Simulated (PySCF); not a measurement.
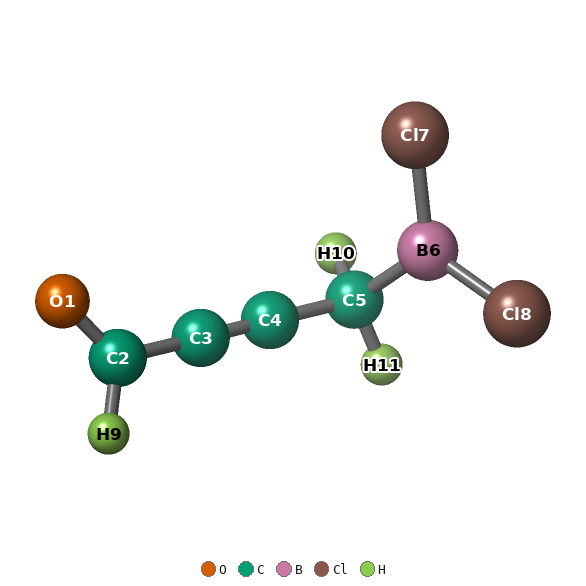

The geometry was computed by an optimisation with GFN2-xTB. No frequency run is at hand to confirm it as a minimum. Method: B3LYP/pcJ-1 indirect spin-spin coupling, non-relativistic, gas phase (PySCF 2.14.0). Isotopes: 11B, 13C, 1H, 17O.

Give the spin–spin coupling constants of these pairs, with the number of bonds between them: C5/B6, C4/B6, B6/H11, B6/H10, C3/B6.

| pair | bonds apart | J (Hz) |
| --- | --- | --- |
| C5, B6 | 1 | 66.8 |
| C4, B6 | 2 | −5.9 |
| B6, H11 | 2 | −7.6 |
| B6, H10 | 2 | −8.7 |
| C3, B6 | 3 | 3.1 |

The geometry is semi-empirical. Around B such bond lengths and angles can be off by a tenth of an ångström or more and by several degrees, and values that hang on the shape move with them.

Time and hardware: the B3LYP/pcJ-1 indirect spin-spin coupling run behind this (11 atoms in its input) needed 92 s of wall time on one thread of Arm Neoverse N1, with a peak memory of 0.97 GiB. The host was shared with other jobs, which can slow a run.
